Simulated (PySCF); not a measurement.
# Excited-state calculation, with input and output: C17H14N (charge +1)

C17H14N, charge +1, SMILES c1cccc2c3cccc[n+]3ccccc-2cc1, computed with TDA CAM-B3LYP/def2-SVP, vertical, gas phase, core orbitals frozen in the response, virtual orbitals cut by energy (PySCF 2.14.0).

The geometry comes from this level: GFN2-xTB.

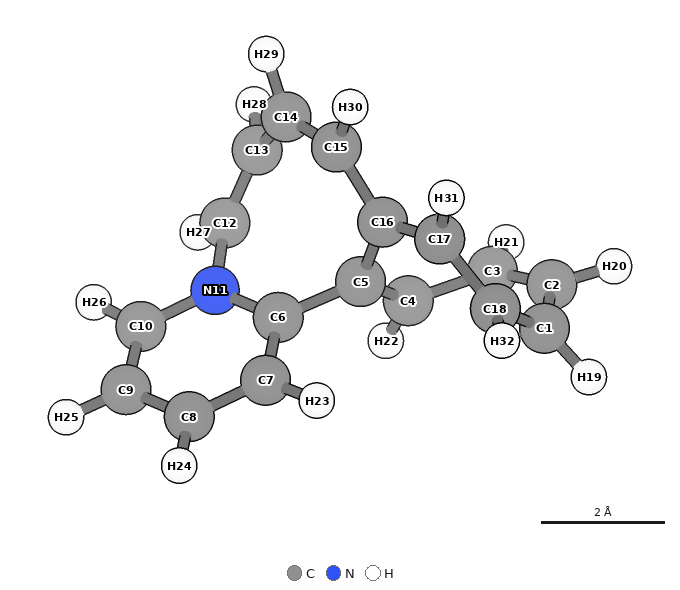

**Figure 1.** The structure (ball-and-stick view, seen at a tilt; atoms are numbered from 1 in the order of the input). Bond lengths as drawn: C–C 1.33 to 1.49 Å, C–H 1.08 Å and C–N 1.35 to 1.41 Å.

**Input file**
```
{"job": {"kind": "uv", "basis": "def2-SVP", "grid": 1, "kgrid": 0, "vcut": 1.5, "nstates": 6, "ntriplets": 2, "tda": true, "delta": ["ip_vertical"], "pop": true, "xc": "CAM-B3LYP"}, "charge": 1, "multiplicity": 1}
C      3.523737    -0.501346     0.321108
C      3.382069    -0.133534    -1.086172
C      2.270213    -0.183667    -1.813922
C      0.984855    -0.659242    -1.306357
C      0.360206    -0.124492    -0.262357
C     -0.883724    -0.691403     0.290741
C     -0.857979    -1.457827     1.449611
C     -2.015752    -2.048200     1.921018
C     -3.197170    -1.872713     1.203535
C     -3.183120    -1.090755     0.075754
N     -2.052231    -0.495241    -0.349880
C     -2.123494     0.349980    -1.478467
C     -1.648055     1.601173    -1.549545
C     -1.027645     2.458996    -0.570940
C     -0.029140     2.257698     0.313627
C      0.806837     1.097988     0.460461
C      1.893221     1.104613     1.251909
C      2.874101     0.039052     1.354419
H      4.321149    -1.207910     0.515968
H      4.315310     0.133731    -1.566737
H      2.300252     0.037212    -2.872404
H      0.551451    -1.503106    -1.831644
H      0.084768    -1.592791     1.955434
H     -1.999920    -2.644964     2.819232
H     -4.117192    -2.333248     1.522791
H     -4.074636    -0.904848    -0.504799
H     -2.701483    -0.062037    -2.292259
H     -1.886019     2.117028    -2.473100
H     -1.406947     3.471914    -0.635675
H      0.272516     3.108381     0.909663
H      2.082308     1.970328     1.875459
H      3.172382    -0.221808     2.362540
```

The first line tells a small driver script what to run in PySCF; the rest is the geometry in Å.

Command:
```bash
OMP_NUM_THREADS=1 python <driver script> task.json out
```

**The program's output**
```
start: PBE on a coarse grid of 26568 points
cycle   1  E = -708.9267913226  dE =  3.016e+00  |g| = 7.411e-01  |ddm| = 6.991e+00
cycle   2  E = -707.1103685407  dE =  1.816e+00  |g| = 2.281e+00  |ddm| = 3.913e+00
cycle   3  E = -708.9841483013  dE = -1.874e+00  |g| = 5.409e-01  |ddm| = 3.660e+00
cycle   4  E = -709.0739020563  dE = -8.975e-02  |g| = 2.264e-01  |ddm| = 1.069e+00
cycle   5  E = -709.0778902621  dE = -3.988e-03  |g| = 1.818e-01  |ddm| = 4.802e-01
cycle   6  E = -709.0869247042  dE = -9.034e-03  |g| = 6.306e-02  |ddm| = 2.891e-01
cycle   7  E = -709.0879114226  dE = -9.867e-04  |g| = 2.440e-02  |ddm| = 9.283e-02
cycle   8  E = -709.0880875927  dE = -1.762e-04  |g| = 4.830e-03  |ddm| = 3.526e-02
final grid: 116112 points
cycle   9  E = -709.7247420072  dE = -1.395e-02  |g| = 4.130e-02  |ddm| = 5.999e-01
cycle  10  E = -709.7255553123  dE = -8.133e-04  |g| = 2.279e-02  |ddm| = 1.274e-01
cycle  11  E = -709.7257278869  dE = -1.726e-04  |g| = 9.939e-03  |ddm| = 4.039e-02
cycle  12  E = -709.7257692985  dE = -4.141e-05  |g| = 4.001e-03  |ddm| = 2.190e-02
cycle  13  E = -709.7257775238  dE = -8.225e-06  |g| = 1.301e-03  |ddm| = 7.670e-03
cycle  14  E = -709.7257791190  dE = -1.595e-06  |g| = 7.485e-04  |ddm| = 4.238e-03
cycle  15  E = -709.7257801425  dE = -1.024e-06  |g| = 2.085e-04  |ddm| = 2.227e-03
cycle  16  E = -709.7257809054  dE = -7.629e-07  |g| = 8.954e-05  |ddm| = 7.245e-04
converged SCF energy = -709.7257809054
Vertical ionisation energy (delta-SCF) = 10.9916 eV   <S^2> = 0.785

Static polarisability (au): isotropic 179.569, principal 134.413 173.639 230.656

Singlet excitations
state   eV       nm        f      main configurations
  1   3.0493    406.6   0.02276   H->L 0.93
  2   3.9971    310.2   0.09697   H->L+1 0.46, H->L+2 0.27, H->L+3 0.15
  3   4.2425    292.2   0.04459   H->L+1 0.35, H->L+2 0.34, H-1->L 0.19
  4   4.3036    288.1   0.01983   H-1->L 0.55, H-2->L 0.14, H->L+2 0.11
  5   4.7254    262.4   0.08800   H->L+3 0.58, H->L+2 0.14, H-2->L 0.14
  6   4.7601    260.5   0.03748   H-2->L 0.53, H->L+3 0.15, H-1->L 0.14

Triplet excitations (Tamm-Dancoff, eV): 2.4176 2.9167
```

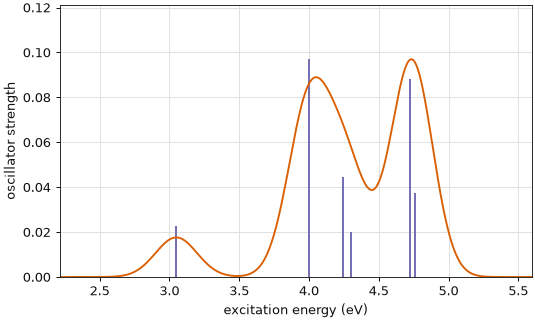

**Figure 2.** Computed excitations as sticks (degenerate states added up, dark ones marked on the axis), with a Gaussian envelope of 0.35 eV full width at half maximum, scaled to the tallest. Of the 6 states the lowest lies at 3.05 eV (f = 0.023); the strongest line is at 4.00 eV, or 310 nm (f = 0.097).

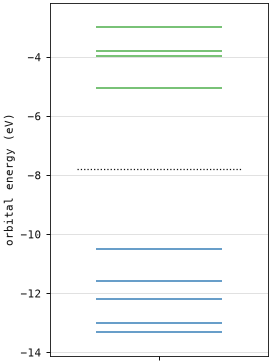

**Figure 3.** Orbital energies near the frontier; the dotted line parts filled from empty levels, and levels within 0.02 eV of each other stand side by side. Highest filled −10.51 eV, lowest empty −5.05 eV, 5.46 eV apart.

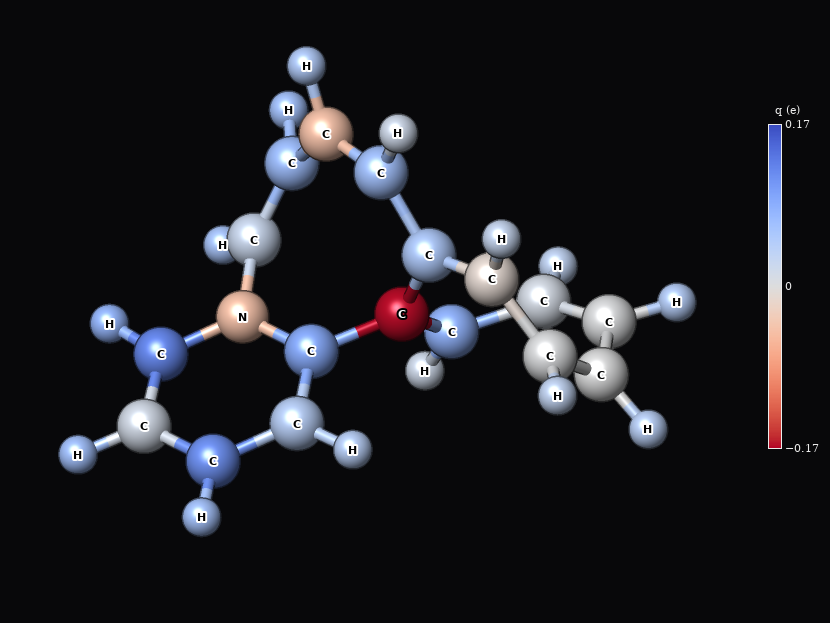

**Figure 4.** Mulliken charges, as the colour of each atom (ball-and-stick view, seen at a tilt; Mulliken charges depend strongly on the basis). By element: C −0.17 to +0.12, N −0.04 and H +0.02 to +0.07 e.

**Key numbers**

| quantity | value |
| --- | --- |
| outcome | converged |
| total energy | −709.725781 hartree |
| HOMO | −10.51 eV |
| LUMO | −5.05 eV |
| mean polarisability | 179.57 a.u. |
| vertical ionisation energy | 10.99 eV |
| lowest singlet excitation | 3.05 eV |
| hardware | 1 CPU thread, shared host |
| wall time | 1.7 min |
| peak memory | 0.64 GiB |

Hardware used: one thread of Arm Neoverse V2. The machine was shared with other jobs.
